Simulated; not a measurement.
## Stack of Sc2CF2 MXene under Ta2CO2 MXene, upper layer turned by 180° in a perpendicular field: atoms held, field 0

Plane-wave DFT, PBE-D3(BJ), built-in PAW.

A sawtooth potential applies the field, turning back in the middle of the vacuum. With the dipole correction the typed value is the field outside the slab. The induced dipole is small, so the SCF threshold is tight.

input.yaml

```yaml
crystal:
  lattice:
    - [3.1693932652, 0.0, 0.0]
    - [-1.5846966326, 2.7447750822, 0.0]
    - [0.0, 0.0, 29.8463631427]
  atoms:
    - { symbol: F, position: [0.3333333333, 0.6666666667, 0.3015442772] }
    - { symbol: Sc, position: [0.6666666667, 0.3333333333, 0.3410305584] }
    - { symbol: C, position: [0.0, 0.0, 0.3838562839] }
    - { symbol: Sc, position: [0.3333333333, 0.6666666667, 0.4268212353] }
    - { symbol: F, position: [0.6666666667, 0.3333333333, 0.4655632085] }
    - { symbol: O, position: [0.0, 0.0, 0.5450066034] }
    - { symbol: Ta, position: [0.6666666667, 0.3333333333, 0.5804585003] }
    - { symbol: C, position: [0.3333333333, 0.6666666667, 0.6216676802] }
    - { symbol: Ta, position: [0.0, 0.0, 0.6629233834] }
    - { symbol: O, position: [0.6666666667, 0.3333333333, 0.6984557228] }
kpoints:
  mp_grid: { grid: [18, 18, 1] }
  band_path:
    path: [[0, 0, 0], [0.5, 0, 0], [0.33333333, 0.33333333, 0], [0, 0, 0]]
    npoints: 16
hamiltonian:
  xc: pbe
  dispersion: d3bj
scf:
  occupations: { method: fermi_dirac, width: 0.05 }
  convergence: { dr2_threshold: 1.0e-10 }
efield:
  axis: 3
  dipole_correction: true
  ramp_position: 0.97
  ramp_width: 0.06
  amplitude: 0
output:
  dos: { projected: true, e_range: [-6, 5] }
  bader: true
  write_potential: true
  write_density: true
  volumetric_format: npy
  elf: true
```

Launch:

```console
$ dft run input.yaml --threads 4 --pin off --max-ram 6144MiB --backend cpu --events-out ev --progress --plain --runs-dir out
```

Q: Predict the electron's electrostatic potential energy less the Fermi level against z and density of states against energy.

An even count of 82 valence electrons could fill 41 bands, but bands overlap in energy here, so the system is a metal.

The density of states has structure finer than the step of the table below, so its rows give means over 0.5 eV, whole bins alone (the curve runs from -6 to 1.99 eV). Peaks (eV: height): -5.92: 38.2, -5.81: 31.5, -5.61: 12.3, -5.39: 11.6, -1.37: 30.8, 1.69: 8.36, 1.97: 9.33.

Numbers from this step:

```yaml
work_function_upper_face: 5.411 eV
work_function_lower_face: 5.010 eV
dipole_along_the_normal: -0.01925 e·Å
step_between_the_vacuum_levels: 0.4004 eV
```

Running mean over a fixed 2.5 Å (it still follows the layers) of the planar mean; the ramp of the sawtooth is left out. Table of electron's electrostatic potential energy less the Fermi level by z:

| z (Å) | electron's electrostatic potential energy less the Fermi level (eV) |
| --- | --- |
| 4 | 5.01 |
| 6 | 5.01 |
| 8 | 1.92 |
| 10 | -8.18 |
| 12 | -8.15 |
| 14 | -3.48 |
| 16 | -4.64 |
| 18 | -13.1 |
| 20 | -12.2 |
| 22 | 2.41 |
| 24 | 5.41 |
| 26 | 5.41 |

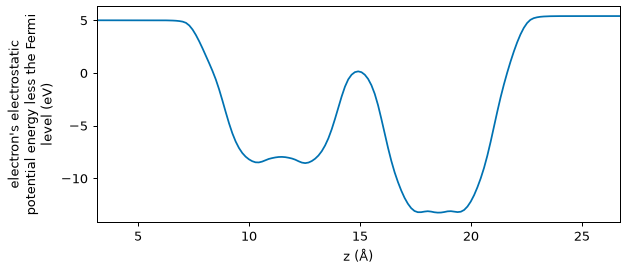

Electron's electrostatic potential energy less the Fermi level against z.

The density of states by energy, zero at the Fermi level; means over each step:

| energy (eV) | density of states (states/eV a cell) |
| --- | --- |
| -5.5 | 7.29 |
| -5.0 | 4.83 |
| -4.5 | 2.93 |
| -4.0 | 3.45 |
| -3.5 | 2.62 |
| -3.0 | 2.47 |
| -2.5 | 2.79 |
| -2.0 | 1.46 |
| -1.5 | 6.24 |
| -1.0 | 2.64 |
| -0.5 | 3.80 |
| 0.0 | 1.23 |
| 0.5 | 1.20 |
| 1.0 | 2.37 |
| 1.5 | 3.05 |

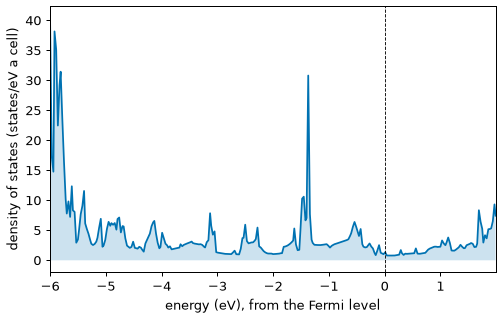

Density of states, plotted against energy.

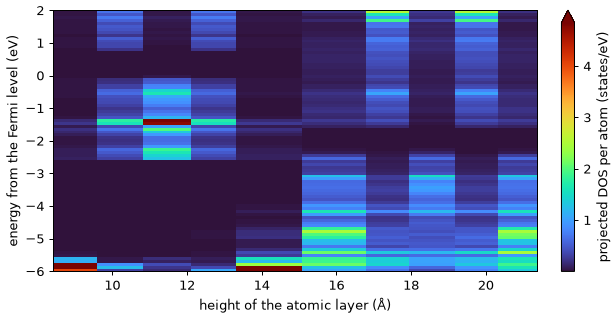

Projected DOS per atom over height of the atomic layer and energy from the Fermi level. Layers: F Sc C Sc F O Ta C Ta O from below.

The electronic bands at the labelled points (eV, zero at the Fermi level):

| point | band 38 | band 39 | band 40 | band 41 | band 42 | band 43 | band 44 | band 45 |
| --- | --- | --- | --- | --- | --- | --- | --- | --- |
| Γ | -1.84 | -0.63 | -0.63 | -0.08 | -0.08 | 0.36 | 1.77 | 1.77 |
| M | -2.59 | -1.59 | -1.34 | -0.49 | 0.73 | 1.66 | 2.48 | 2.80 |
| K | -2.10 | -2.10 | -1.37 | 0.56 | 1.08 | 1.09 | 2.76 | 3.10 |
| Γ | -1.84 | -0.63 | -0.63 | -0.08 | -0.08 | 0.36 | 1.77 | 1.77 |

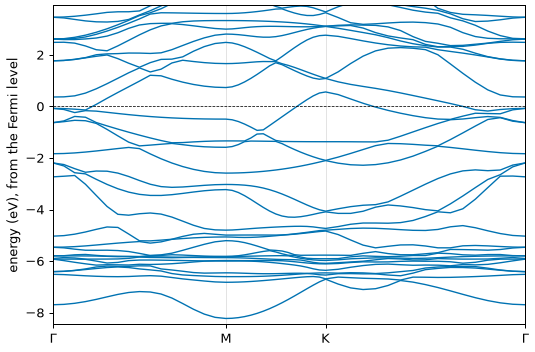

Electronic bands along the path.

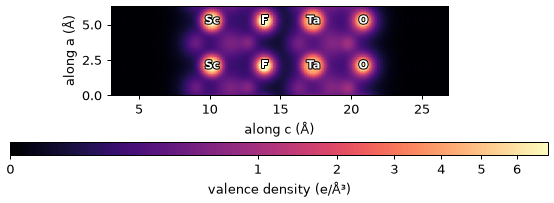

Valence density in the ca plane at fractional y = 0.333, with atoms of Sc and F and Ta and O within 0.2 Å of it. It is the smooth field of the valence electrons, not physical close to the nuclei. The colour scale is stretched toward low values. The far vacuum is left out of the map.

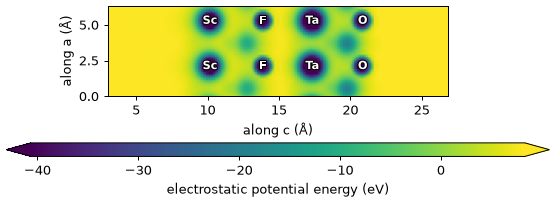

Electrostatic potential energy in the ca plane at fractional y = 0.333, with atoms of Sc and F and Ta and O within 0.2 Å of it. With pseudopotentials it is smooth inside the atoms' cores, unlike the true potential.

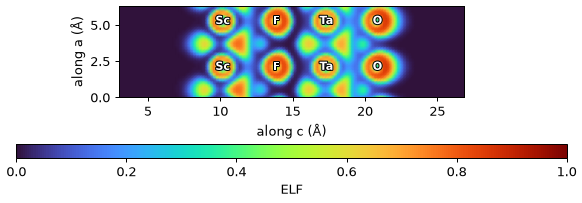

ELF in the ca plane at fractional y = 0.333, with atoms of Sc and F and Ta and O within 0.2 Å of it.

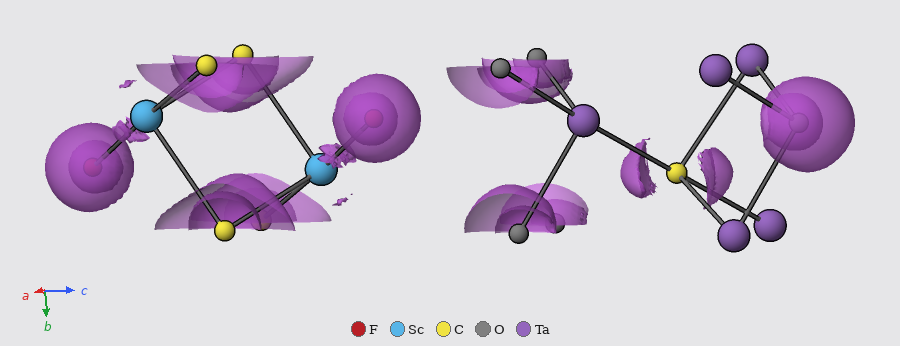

Surface of ELF = 0.78. Bonds to atoms that aren't drawn are left out.

The run (SCF, bands and DOS, PBE-D3(BJ), ScTaCOF, 10 atoms, k-mesh 18×18×1, cutoff 420 eV) took 47 s on 4 threads of Arm Neoverse V2, shared host.

[Logs are printed without paths, hosts, clocks, repeated set-up lines and the standing remarks that a program may print on its own settings, such as how far it seeks lower states.]

[Hosts, paths, dates, database ids (printed as entryN), source tags and the programs' standing remarks are cut or masked in the printed files.]

[Maps of the electrostatic potential energy from the program leave out the sawtooth potential of an applied field or a dipole correction, so their vacuum need not be flat; planar profiles and work functions include it.]
